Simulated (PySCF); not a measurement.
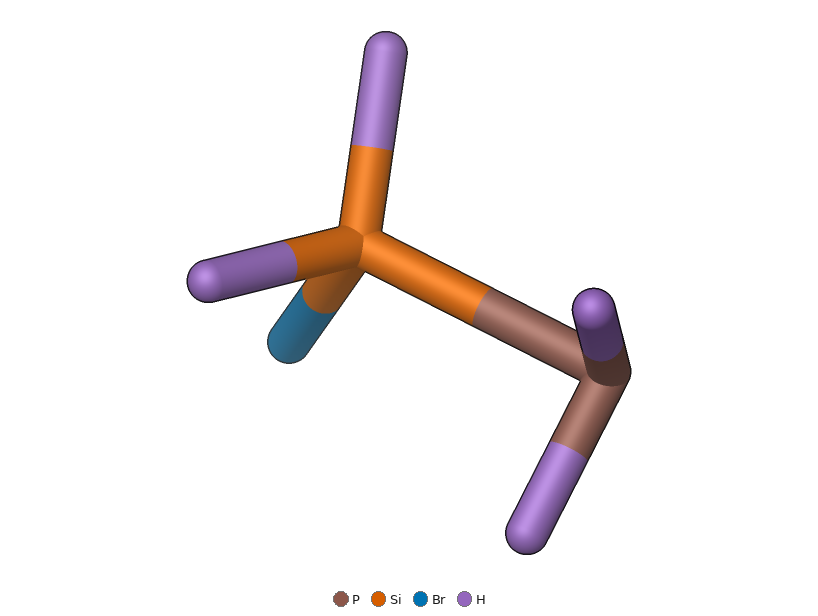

Figure made from data computed with PySCF.

Stick drawing of a structure.

### Count the atoms of each element.

BrH4PSi, 7 atoms: 1 bromine, 4 hydrogen, 1 phosphorus and 1 silicon.

### Name functional groups in it.

Among them: Si–H bond.

Time and hardware: the PBE0-D3(BJ)/def2-SVP geometry optimisation behind this (7 atoms in its input) took 12 s of wall time on one thread of Arm Neoverse V1, with a peak memory of 0.36 GiB. The host was shared with other jobs.
